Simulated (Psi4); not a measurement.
## Field calculation, with input and output: BH$_{2}$O

The run: field calculation of BH$_{2}$O, multiplicity 2, SMILES [BH]O. Method and program: CASSCF/6-311G**, ROHF, in an applied electric field (Psi4 1.11).

The geometry comes from this level: PBE0-D4/def2-TZVP.

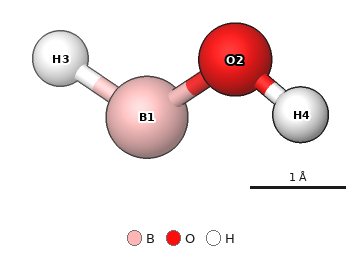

**Figure 1.** The structure (ball-and-stick view, seen at a tilt; atoms are numbered from 1 in the order of the input). Bond lengths as drawn: B–H 1.20 Å, B–O 1.33 Å and H–O 0.96 Å.

## Input file (calc.py)
```python
import psi4

psi4.set_memory(1600000000)
psi4.set_num_threads(1)
psi4.core.set_output_file('bh2o.out', False)

m = psi4.geometry("""
0 2
B     -0.01152733    -0.91746203     0.73378065
O      0.22620022     1.02895587    -0.84773114
H     -2.01104654    -1.95095325     1.02101903
H      1.90125345     1.72569790    -0.94542998
units bohr
symmetry c1
no_reorient
no_com
""")

psi4.set_options({
    'basis': '6-311G**',
    'reference': 'rohf',
    'scf_type': 'pk',
    'restricted_docc': [4],
    'mcscf_type': 'df',
    'mcscf_algorithm': 'ah',
    'mcscf_maxiter': 60,
    'active': [7],
    'nat_orbs': True,
    'perturb_h': True,
    'perturb_with': 'dipole',
    'perturb_dipole': [0.0, 0.0, 0.002],
})

result, w = psi4.energy('casscf', return_wfn=True)
print(f'total energy {result:.8f} hartree = {result * 27.211386:.5f} eV')
```

Run on 1 thread of Intel Xeon @ 2.50GHz (Skylake/Cascade Lake), 12 GiB of memory available, shared host.

Run as:
```bash
python calc.py
```

## Log
```
=> Loading Basis Set <=

    Name: 6-311G**
    Role: ORBITAL
    Keyword: BASIS

         ---------------------------------------------------------
                                   SCF
                             ROHF Reference
                        1 Threads,   1525 MiB Core
         ---------------------------------------------------------

  ==> Geometry <==

    Molecular point group: c1
    Full point group: C1

    Geometry (in Bohr), charge = 0, multiplicity = 2:

       Center              X                  Y                   Z               Mass
    ------------   -----------------  -----------------  -----------------  -----------------
         B           -0.011527330000    -0.917462030000     0.733780650000    11.009305360000
         O            0.226200220000     1.028955870000    -0.847731140000    15.994914619570
         H           -2.011046540000    -1.950953250000     1.021019030000     1.007825032230
         H            1.901253450000     1.725697900000    -0.945429980000     1.007825032230

  Running in c1 symmetry.

  Rotational constants: A =     11.61958  B =      1.07891  C =      0.98808 [cm^-1]
  Rotational constants: A = 348346.29910  B =  32344.86399  C =  29621.97951 [MHz]
  Nuclear repulsion =   25.935621792303401

  Charge       = 0
  Multiplicity = 2
  Electrons    = 15
  Nalpha       = 8
  Nbeta        = 7

  ==> Algorithm <==

  SCF Algorithm Type is PK.
  DIIS enabled.
  MOM disabled.
  Fractional occupation disabled.
  Guess Type is SAD.
  Energy threshold   = 1.00e-08
  Density threshold  = 1.00e-08
  Integral threshold = 1.00e-12

  ==> Primary Basis <==

  Basis Set: 6-311G**
    Blend: 6-311G**
    Number of shells: 24
    Number of basis functions: 48
    Number of Cartesian functions: 50
    Spherical Harmonics?: true
    Max angular momentum: 2

  ==> Integral Setup <==

  Using in-core PK algorithm.
   Calculation information:
      Number of atoms:                   4
      Number of AO shells:              24
      Number of primitives:             46
      Number of atomic orbitals:        50
      Number of basis functions:        48

      Integral cutoff                 1.00e-12
      Number of threads:                 1

  Performing in-core PK
  Using 1384152 doubles for integral storage.
  We computed 45102 shell quartets total.
  Whereas there are 45150 unique shell quartets.

  ==> DiskJK: Disk-Based J/K Matrices <==

    J tasked:                  Yes
    K tasked:                  Yes
    wK tasked:                  No
    Memory [MiB]:             1144
    Schwarz Cutoff:          1E-12

  Perturbing V by 0.002000 mu(z).
  Minimum eigenvalue in the overlap matrix is 9.1970287448E-03.
  Reciprocal condition number of the overlap matrix is 1.9941328275E-03.
    Using symmetric orthogonalization.

  ==> Pre-Iterations <==

  SCF Guess: Superposition of Atomic Densities via on-the-fly atomic UHF (no occupation information).

   -------------------------
    Irrep   Nso     Nmo
   -------------------------
     A         48      48
   -------------------------
    Total      48      48
   -------------------------

  ==> Iterations <==

                        Total Energy        Delta E     RMS |[F,P]|

   @ROHF iter SAD:   -99.88044725429901   -9.98804e+01   0.00000e+00
   @ROHF iter   1:  -100.65328433147491   -7.72837e-01   5.85796e-03 DIIS
   @ROHF iter   2:  -100.69150619578099   -3.82219e-02   3.84914e-03 DIIS
   @ROHF iter   3:  -100.71350354299798   -2.19973e-02   4.74694e-04 DIIS
   @ROHF iter   4:  -100.71419921341021   -6.95670e-04   9.96750e-05 DIIS
   @ROHF iter   5:  -100.71424103303949   -4.18196e-05   2.33442e-05 DIIS
   @ROHF iter   6:  -100.71424385133568   -2.81830e-06   4.93885e-06 DIIS
   @ROHF iter   7:  -100.71424400537185   -1.54036e-07   1.46781e-06 DIIS
   @ROHF iter   8:  -100.71424401964629   -1.42744e-08   4.98042e-07 DIIS
   @ROHF iter   9:  -100.71424402223795   -2.59166e-09   2.18190e-07 DIIS
   @ROHF iter  10:  -100.71424402290540   -6.67455e-10   7.51783e-08 DIIS
   @ROHF iter  11:  -100.71424402298541   -8.00071e-11   1.77727e-08 DIIS
   @ROHF iter  12:  -100.71424402298837   -2.95586e-12   5.51732e-09 DIIS
  Energy and wave function converged.

  ==> Post-Iterations <==

    Orbital Energies [Eh]
    ---------------------

    Doubly Occupied:

       1A    -20.587734     2A     -7.638543     3A     -1.387258
       4A     -0.779176     5A     -0.614138     6A     -0.561570
       7A     -0.553333

    Singly Occupied:

       8A     -0.096975

    Virtual:

       9A      0.130765    10A      0.158503    11A      0.236169
      12A      0.286611    13A      0.392038    14A      0.453795
      15A      0.460607    16A      0.575849    17A      0.724034
      18A      0.737735    19A      0.970196    20A      0.994138
      21A      1.027999    22A      1.051533    23A      1.152512
      24A      1.196287    25A      1.289540    26A      1.462123
      27A      1.588178    28A      1.641691    29A      1.826709
      30A      1.910186    31A      2.017418    32A      2.096204
      33A      2.163316    34A      2.318461    35A      2.385393
      36A      2.684505    37A      2.789912    38A      2.974573
      39A      3.423844    40A      3.516157    41A      3.598037
      42A      3.841520    43A      4.148271    44A      5.333733
      45A      5.634870    46A      6.072472    47A     15.363686
      48A     51.512485

    Final Occupation by Irrep:
              A
    DOCC [     7 ]
    SOCC [     1 ]
    NA   [     8 ]
    NB   [     7 ]

  @ROHF Final Energy:  -100.71424402298837

   => Energetics <=

    Nuclear Repulsion Energy =             25.9356217923034009
    One-Electron Energy =                -188.7112322967808780
    Two-Electron Energy =                  62.0613664814891166
    Total Energy =                       -100.7142440229883533

Computation Completed

Properties will be evaluated at   0.000000,   0.000000,   0.000000 [a0]

Properties computed using the SCF density matrix

 Multipole Moments:

 ------------------------------------------------------------------------------------
     Multipole            Electronic (a.u.)      Nuclear  (a.u.)        Total (a.u.)
 ------------------------------------------------------------------------------------

 L = 1.  Multiply by 2.5417464519 to convert [e a0] to [Debye]
 Dipole X            :         -1.1038441            1.6421720            0.5383279
 Dipole Y            :         -3.1882899            3.4190815            0.2307916
 Dipole Z            :          2.9723853           -3.0373568           -0.0649715
 Magnitude           :                                                    0.5893072

 ------------------------------------------------------------------------------------

	total time  =          1 seconds =       0.02 minutes
  Constructing Basis Sets for MCSCF...

   => Loading Basis Set <=

    Name: (6-311G** AUX)
    Role: JKFIT
    Keyword: DF_BASIS_SCF

         ---------------------------------------------------------
                Multi-Configurational Self-Consistent Field
                            (a 'D E T C I' module)

         ---------------------------------------------------------

Warning: iopen=0,opentype!=closed. Making iopen=1

   ==> Parameters <==

    EX LEVEL       =        7      H0 BLOCKSIZE  =     1000
    VAL EX LEVEL   =        0      H0 GUESS SIZE =     1000
    H0COUPLINGSIZE =        0      H0 COUPLING   =       NO
    MAXITER        =       12      NUM PRINT     =       20
    NUM ROOTS      =        1      ICORE         =        1
    PRINT LVL      =        1      FCI           =      YES
    R CONV         = 1.00e-07      MIXED         =      YES
    E CONV         = 1.00e-06      MIXED4        =      YES
    R4S            =       NO      REPL OTF      =       NO
    DIAG METHOD    =      SEM      FOLLOW ROOT   =        0
    PRECONDITIONER = DAVIDSON      UPDATE        = DAVIDSON
    S              =   0.5000      Ms0           =       NO
    GUESS VECTOR   =  H0BLOCK      OPENTYPE      = HIGHSPIN
    COLLAPSE SIZE  =        1      HD AVG        = EVANGELISTI
    MAX NUM VECS   =       13      REF SYM       =     AUTO
    IOPEN        =      YES

    EX ALLOW       =  1  1  1  1  1  1  1
    STATE AVERAGE  =  0(1.00)

   ==> CI Orbital and Space information <==

   ------------------------------------
               Space    Total     A
   ------------------------------------
                 Nso       48    48
                 Nmo       48    48
               Ndocc        7     7
               Nsocc        1     1
   ------------------------------------
               MCSCF Spaces
   ------------------------------------
         Frozen DOCC        0     0
     Restricted DOCC        4     4
              Active        7     7
     Restricted UOCC       37    37
         Frozen UOCC        0     0
   ------------------------------------

   ==> Setting up CI strings <==

    There are 35 alpha and 35 beta strings
    The CI space requires 1225 (1.22E+03) determinants and 1 blocks

   ==> Setting up DF-MCSCF integrals <==

  Using in-core PK algorithm.
   Calculation information:
      Number of atoms:                   4
      Number of AO shells:              24
      Number of primitives:             46
      Number of atomic orbitals:        50
      Number of basis functions:        48

      Integral cutoff                 1.00e-12
      Number of threads:                 1

  Performing in-core PK
  Using 1384152 doubles for integral storage.
  We computed 45102 shell quartets total.
  Whereas there are 45150 unique shell quartets.

  ==> DiskJK: Disk-Based J/K Matrices <==

    J tasked:                  Yes
    K tasked:                  Yes
    wK tasked:                  No
    Memory [MiB]:             1220
    Schwarz Cutoff:          1E-12

  DFHelper Memory: AOs need 0.005 GiB; user supplied 1.192 GiB.
  SCF_SUBTYPE=INCORE selected. In-core MEM_DF algorithm will be used.
  Using in-core AOs.

   ==> Starting DF-MCSCF iterations <==

           Iter         Total Energy       Delta E   Orb RMS    CI RMS  NCI NORB
   @DF-MCSCF  1:   -100.720910881502   -6.6669e-03  2.16e-03  8.74e-07    6    1  Initial CI
      Warning! Maxstep = 0.87, scaling to 0.50
   @DF-MCSCF  2:   -100.745181919903   -2.4271e-02  5.56e-03  1.31e-06   11    1  TS
   @DF-MCSCF  3:   -100.765486039138   -2.0304e-02  3.87e-03  3.19e-06   10    1  TS
   @DF-MCSCF  4:   -100.771862319221   -6.3763e-03  2.27e-03  3.56e-06    9    1  TS, DIIS
   @DF-MCSCF  5:   -100.774222262202   -2.3599e-03  1.37e-03  1.03e-06    9    1  TS, DIIS
   @DF-MCSCF  6:   -100.775891489626   -1.6692e-03  6.77e-04  1.24e-06   10    1  TS, DIIS
   @DF-MCSCF  7:   -100.776422591134   -5.3110e-04  4.93e-04  2.35e-07   11    1  TS, DIIS
   @DF-MCSCF  8:   -100.776835751404   -4.1316e-04  3.70e-04  4.76e-07   10    1  TS, DIIS
   @DF-MCSCF  9:   -100.777458718103   -6.2297e-04  3.44e-04  2.41e-07   11    1  TS, DIIS
   @DF-MCSCF 10:   -100.777641339721   -1.8262e-04  3.25e-04  1.96e-07   10    1  TS, DIIS
   @DF-MCSCF 11:   -100.778078382712   -4.3704e-04  3.04e-04  1.76e-07   11    1  TS, DIIS
   @DF-MCSCF 12:   -100.778603406782   -5.2502e-04  2.55e-04  1.94e-07   11    1  TS, DIIS
   @DF-MCSCF 13:   -100.779088985609   -4.8558e-04  2.11e-04  7.68e-08   12    1  TS, DIIS
   @DF-MCSCF 14:   -100.779044497652    4.4488e-05  1.65e-04  1.38e-07   10    1  TS, DIIS
   @DF-MCSCF 15:   -100.779212104504   -1.6761e-04  1.91e-04  6.42e-08   12    1  TS, DIIS
   @DF-MCSCF 16:   -100.779208472027    3.6325e-06  7.30e-05  1.46e-07    9    1  TS, DIIS
   @DF-MCSCF 17:   -100.779221154407   -1.2682e-05  5.57e-05  2.39e-08   12    1  TS, DIIS
   @DF-MCSCF 18:   -100.779222250696   -1.0963e-06  9.96e-06  2.37e-08   10    8  AH
   @DF-MCSCF 19:   -100.779222273010   -2.2315e-08  4.81e-06  6.59e-09   10    7  AH

          @DF-MCSCF has converged!

   @DF-MCSCF Final Energy: -100.779222273010248

   Computing CI Natural Orbitals

   ==> Starting CI iterations <==

    H0 Block Eigenvalue = -100.77871801

    Simultaneous Expansion Method (Block Davidson Method)
    Using 1 initial trial vectors

     Iter   Root       Total Energy       Delta E      C RMS

   @CI  0:     0   -100.778718009058   -1.3332E+01   4.6404E-02
   @CI  1:     0   -100.779205816128   -4.8781E-04   7.2783E-03
   @CI  2:     0   -100.779220184319   -1.4368E-05   2.4643E-03
   @CI  3:     0   -100.779222160111   -1.9758E-06   5.8943E-04
   @CI  4:     0   -100.779222259517   -9.9406E-08   1.6696E-04 c

   ==> Energetics <==

    SCF energy =         -100.714244022988353
    Total MCSCF energy = -100.779222273010248

   ==> MCSCF root 0 information <==

    MCSCF Root 0 energy =  -100.779222259516757

   Active Space Natural occupation numbers:

         A   1.984918         A   1.980450         A   1.975261
         A   1.000779         A   0.024847         A   0.017773
         A   0.015972

   The 20 most important determinants:

    *   1    0.984761  (    0,    0)  5AX 6AX 7AX 8AA
    *   2    0.085664  (    2,    4)  5AX 6AX 8AA 9AX
    *   3    0.039619  (    7,   11)  5AX 7AX 8AA 10AX
    *   4    0.039445  (   17,   21)  5AX 7AX 8AA 11AX
    *   5    0.038208  (   18,   22)  6AX 7AX 8AA 11AX
    *   6   -0.037534  (    2,   11)  5AX 6AA 7AB 8AA 9AA 10AB
    *   7   -0.036891  (    7,    4)  5AX 6AB 7AA 8AA 9AB 10AA
    *   8    0.030727  (    8,   12)  6AX 7AX 8AA 10AX
    *   9    0.028441  (    0,   16)  5AX 6AA 7AA 8AA 9AB 10AB
    *  10    0.028266  (   12,    0)  5AX 6AB 7AB 8AA 9AA 10AA
    *  11    0.027392  (   18,   21)  5AB 6AA 7AX 8AA 11AX
    *  12    0.027259  (   17,   22)  5AA 6AB 7AX 8AA 11AX
    *  13   -0.026816  (   17,   12)  5AA 6AB 7AX 8AA 10AB 11AA
    *  14   -0.026789  (    8,   21)  5AB 6AA 7AX 8AA 10AA 11AB
    *  15    0.026039  (    2,   12)  5AA 6AX 7AB 8AA 9AA 10AB
    *  16    0.025847  (    8,    4)  5AB 6AX 7AA 8AA 9AB 10AA
    *  17   -0.023451  (   18,   11)  5AB 6AA 7AX 8AA 10AB 11AA
    *  18   -0.022835  (    7,   22)  5AA 6AB 7AX 8AA 10AA 11AB
    *  19    0.022832  (   17,    3)  5AA 6AB 7AX 8AX 11AA
    *  20   -0.018474  (    7,    2)  5AX 7AX 8AX 10AA

Properties will be evaluated at   0.000000,   0.000000,   0.000000 [a0]

Properties computed using the CASSCF density matrix

 Multipole Moments:

 ------------------------------------------------------------------------------------
     Multipole            Electronic (a.u.)      Nuclear  (a.u.)        Total (a.u.)
 ------------------------------------------------------------------------------------

 L = 1.  Multiply by 2.5417464519 to convert [e a0] to [Debye]
 Dipole X            :         -1.1014123            1.6421720            0.5407597
 Dipole Y            :         -3.0902651            3.4190815            0.3288164
 Dipole Z            :          2.8897955           -3.0373568           -0.1475613
 Magnitude           :                                                    0.6498582

 ------------------------------------------------------------------------------------
```

## Standard output
```
total energy -100.77922226 hartree = -2742.34232 eV
```

## Summary

| quantity | value |
| --- | --- |
| outcome | converged |
| total energy | −100.779222 hartree |
| SCF energy | −100.714244 hartree |
| CASSCF energy | −100.779222 hartree |
| correlation energy | −0.064978 hartree |
| basis functions | 48 |
| wall time | 13 s |
| peak memory | 0.21 GiB |

The record of the run, not the program, notes: active space taken by orbital order; may be a local solution.
